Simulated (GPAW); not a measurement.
# Screening of a field by Cl-SnSn-Cl chair monolayer, part 2 of 2

How does Cl-SnSn-Cl chair monolayer screen a perpendicular field?

GPAW 26.7.0; GPAW, PAW setups; layer in a repeated cell with vacuum, relaxation of atoms and in-plane cell (the session's first sound run).

So far. Step 8 (In a field): The dipole is now 0.0644 e Å, against 2.2e-4 in the run without a field.

## 9. In a field

Level of this step: GPAW, PAW setups; slab in vacuum (GPAW).

The input, run.py:

```python
import json
import numpy as np
from ase import Atoms
from gpaw import GPAW, PW
from gpaw.external import ConstantElectricField

slab = Atoms(
    ['Cl', 'Sn', 'Sn', 'Cl'],
    positions=[
        [2.45986, 1.42020, 7.00000],
        [2.45986, 1.42020, 9.37320],
        [0.00000, 2.84040, 10.04461],
        [0.00000, 2.84040, 12.41781]],
    cell=[[4.91972, -0.0, 0.0], [-2.45986, 4.2606, 0.0], [0.0, 0.0, 19.4178]],
    pbc=[True, True, False])

slab.calc = GPAW(mode=PW(400), xc='PBE', kpts={'size': (9, 9, 1), 'gamma': True},
                 occupations={'name': 'fermi-dirac', 'width': 0.05}, nbands='200%',
                 convergence={'density': 1e-05}, maxiter=200,
                 poissonsolver={'dipolelayer': 'xy'},
                 external=ConstantElectricField(0.2, [0, 0, 1]),
                 symmetry={'tolerance': 1e-3}, txt='slab.txt')
result = {}
energy = slab.get_potential_energy()
fermi = slab.calc.get_fermi_level()
v = slab.calc.get_electrostatic_potential().mean((0, 1)) - fermi
n = slab.calc.get_pseudo_density().mean((0, 1))
L = slab.cell[2, 2]
z = np.arange(len(v)) * L / len(v)
low, high = slab.positions[:, 2].min(), slab.positions[:, 2].max()
below, above = np.interp([low - 4.8, high + 4.8], z, v)
slopes = [np.interp(x, z, np.gradient(v, z)) for x in (low - 4.8, high + 4.8)]
eps = np.array([[slab.calc.get_eigenvalues(k, s) for k in range(len(slab.calc.get_ibz_k_points()))]
                for s in range(slab.calc.get_number_of_spins())]) - fermi
top, bottom = eps[eps < 0].max(), eps[eps > 0].min()
dipole = slab.get_dipole_moment()[2]
print(f'energy {energy:.4f} eV, Fermi level {fermi:.4f} eV, dipole {dipole:.5f} e A')
print(f'potential 4.8 A off the faces, from the Fermi level: lower {below:.4f} eV, upper {above:.4f} eV')
print(f'slope of the potential there: lower {slopes[0]:.5f}, upper {slopes[1]:.5f} eV/A')
print(f'nearest levels on the mesh: {top:.4f} and {bottom:.4f} eV')
print('magnetic moment', round(slab.get_magnetic_moment(), 3))
result.update(energy=energy, fermi=fermi, dipole=dipole, below=below, above=above, slopes=slopes, edges=[top, bottom],
              z=z.tolist(), v=v.tolist(), n=n.tolist(), positions=slab.positions.tolist(),
              forces=slab.get_forces(apply_constraint=False).tolist(), moments=slab.get_magnetic_moments().tolist())
json.dump(result, open('result.json', 'w'))
```

On the command line:

```
$ OMP_NUM_THREADS=1 OPENBLAS_NUM_THREADS=1 python run.py
```

Output:

```text
energy -13.8165 eV, Fermi level -3.5269 eV, dipole 0.12888 e A
potential 4.8 A off the faces, from the Fermi level: lower 6.9523 eV, upper 5.8398 eV
slope of the potential there: lower -0.00005, upper 0.00005 eV/A
nearest levels on the mesh: -0.0256 and 0.7254 eV
magnetic moment 0.0
```

Run time: 4.1 min. Hardware: 1 thread of Arm Neoverse V1, shared host; peak memory 0.5 GiB.

The electrostatic potential energy of an electron (without an applied field's), less the Fermi level, planar mean by z:

```tsv
z (Å)	electrostatic potential energy of an electron (without an applied field's), less the Fermi level, planar mean (eV)
0	6.40
1	6.95
2	6.95
3	6.95
4	6.95
5	6.93
6	6.26
7	-3.02
8	3.88
9	-5.53
10	-11.6
11	1.49
12	0.705
13	3.09
14	5.76
15	5.84
16	5.84
17	5.84
18	5.84
19	5.85
```

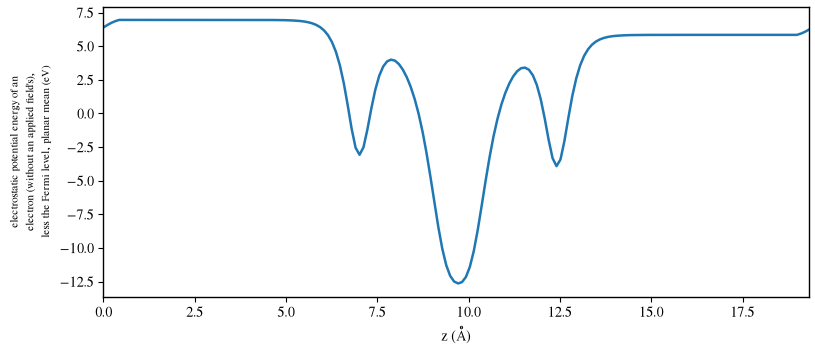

Electrostatic potential energy of an electron (without an applied field's), less the Fermi level, planar mean, plotted against z.

The dipole is now 0.129 e Å, against 2.2e-4 in the run without a field.

## 10. Field on

Changes to run.py since step 9:

```diff
@@ -20,3 +20,3 @@
                  poissonsolver={'dipolelayer': 'xy'},
-                 external=ConstantElectricField(0.2, [0, 0, 1]),
+                 external=ConstantElectricField(0.3, [0, 0, 1]),
                  symmetry={'tolerance': 1e-3}, txt='slab.txt')
```

Output:

```text
energy -13.8326 eV, Fermi level -3.5270 eV, dipole 0.19334 e A
potential 4.8 A off the faces, from the Fermi level: lower 7.2313 eV, upper 5.5623 eV
slope of the potential there: lower -0.00006, upper 0.00005 eV/A
nearest levels on the mesh: -0.0257 and 0.7248 eV
magnetic moment 0.0
```

Wall time 4.1 min (1 thread); peak memory 0.5 GiB.

The electrostatic potential energy of an electron (without an applied field's), less the Fermi level, planar mean by z:

```tsv
z (Å)	electrostatic potential energy of an electron (without an applied field's), less the Fermi level, planar mean (eV)
0	6.40
1	7.23
2	7.23
3	7.23
4	7.23
5	7.21
6	6.53
7	-2.81
8	4.02
9	-5.47
10	-11.7
11	1.38
12	0.522
13	2.84
14	5.49
15	5.56
16	5.56
17	5.56
18	5.56
19	5.58
```

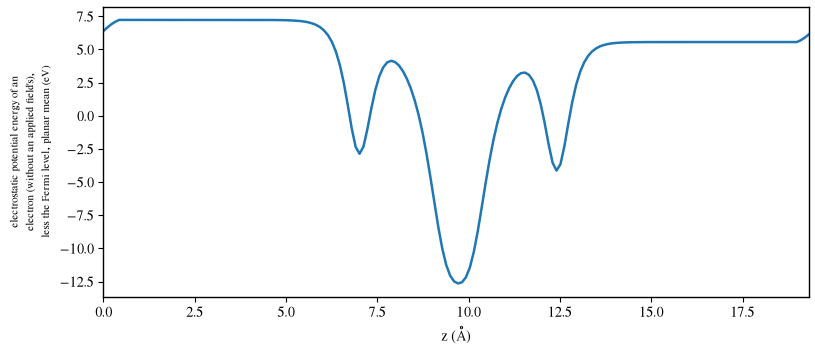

Electrostatic potential energy of an electron (without an applied field's), less the Fermi level, planar mean, plotted against z.

The dipole is now 0.193 e Å, against 2.2e-4 in the run without a field.

## 11. The series

The members are put on one axis.

This step: induced dipole against applied field (GPAW 26.7.0).

Dipole along the normal against field:

```tsv
field (V/Å)	dipole along the normal (e·Å)
-0.200	-0.129
-0.100	-0.0644
-0.050	-0.0322
0.000	2.2e-4
0.050	0.0322
0.100	0.0644
0.200	0.129
0.300	0.193
```

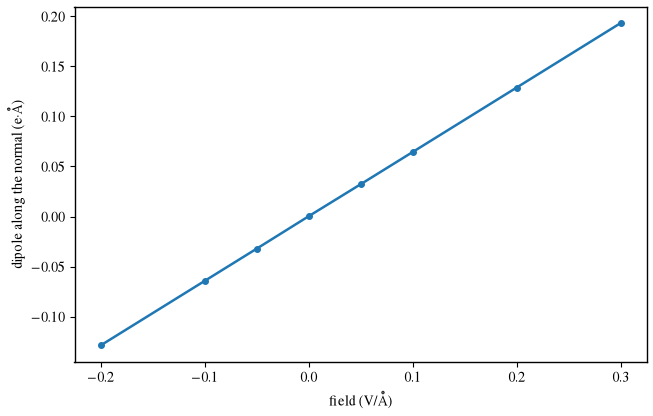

Dipole along the normal against field.

## 12. A changed run

One more run, with changed settings.

This step: GPAW, PAW setups; slab in vacuum (GPAW 26.7.0).

Changes to run.py since step 10:

```diff
@@ -18,5 +18,5 @@
                  occupations={'name': 'fermi-dirac', 'width': 0.05}, nbands='200%',
-                 convergence={'density': 1e-05}, maxiter=200,
+                 convergence={'density': 1e-05}, maxiter=100,
                  poissonsolver={'dipolelayer': 'xy'},
-                 external=ConstantElectricField(0.3, [0, 0, 1]),
+                 external=ConstantElectricField(3.0, [0, 0, 1]),
                  symmetry={'tolerance': 1e-3}, txt='slab.txt')
```

Output:

```text
energy -17.8159 eV, Fermi level -6.2658 eV, dipole 3.25056 e A
potential 4.8 A off the faces, from the Fermi level: lower 24.6971 eV, upper -1.6539 eV
slope of the potential there: lower -1.72707, upper 0.03341 eV/A
nearest levels on the mesh: -0.0504 and 0.0121 eV
magnetic moment 0.0
```

Elapsed: 6.9 min, on 1 thread; peak memory 0.5 GiB.

The run finished. A setting was moved off its sound value on purpose, so it serves as a test and not as the result.

The fault put into the input: a field far too strong (field = 3.0).

Side by side:

```tsv
quantity	this run	sound run	difference
dipole along the normal (e·Å)	3.2506	2.231e-4	3.25
```

The two runs differ clearly in the dipole along the normal: 3.25 e·Å against 2.2e-4 e·Å.

## 13. What came out

* work function, both faces: 6.39 eV
* dipole along the normal: 2.2e-4 e Å, near the numerical noise
* induced dipole per field: 0.644 e Å per V/Å
* out-of-plane polarisability per area, α/(ε0 A): 5.56 Å

**Reading.** The field induces 0.644 e Å per V/Å, a polarisable thickness α/(ε0 A) of 5.56 Å beside 5.42 Å between the outermost nuclei. A perfect conductor would give the distance between its two image planes; a dielectric of thickness t gives t(1 - 1/ε). The induced dipole is linear in the field over this range. The starting lattice was a guess from atomic radii; the relaxation moved it by 7 %. The small printed dipole stands for a step of -1.9 meV from the lower to the upper face, and the probes find -1.2 meV; values this small are near the numerical noise of both. A level lies at the Fermi level, so the layer came out without a gap at this level of theory, however far the next level lies. The layer's cell and atoms come from the relaxation; spin-orbit coupling and temperature are left out.

[Logs are printed without paths, hosts, clocks, repeated set-up lines and the standing remarks that a program may print on its own settings, such as how far it seeks lower states.]

[Hosts, paths, dates, database ids (printed as entryN), source tags and the programs' standing remarks are cut or masked in the printed files.]
